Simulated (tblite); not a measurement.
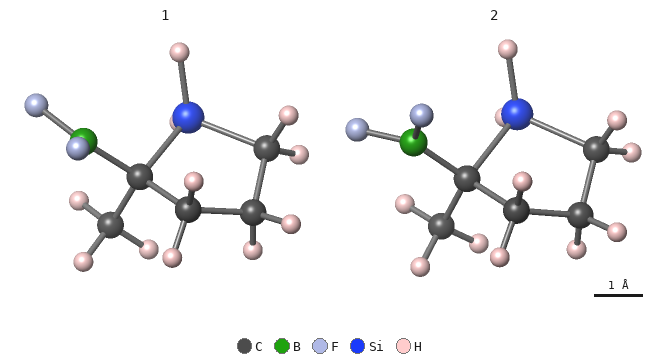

Two geometries of C₅H₁₁BF₂Si, drawn at one scale. One is the start of a relaxation, the other its converged end. Style: ball-and-stick. Shown at a tilt.

Level of theory: GFN2-xTB geometry optimisation, gas phase in tblite. 

### Which of the two is the end point?

Structure 2 is the relaxed one. An F atom moves most after the best rigid fit: 0.81 Å. By element the largest moves are F 0.81 Å, H 0.21 Å, C 0.08 Å, Si 0.08 Å, B 0.04 Å. Among the contacts that change: B–F 1.438 → 1.326 Å, C–Si 1.862 → 1.946 Å, C–Si 1.848 → 1.905 Å, B–C 1.604 → 1.553 Å. Among the angles between lasting bonds that change: F–B–F 119.0° → 112.9°, C–C–B 108.9° → 113.0°, B–C–Si 110.0° → 106.1°. Among other motions, torsion angles change about B–C by about 35°. Over 63 geometry steps the energy falls by 0.783 eV. The run took 0.54 s on 1 thread of Arm Neoverse V1, with other jobs on the host.
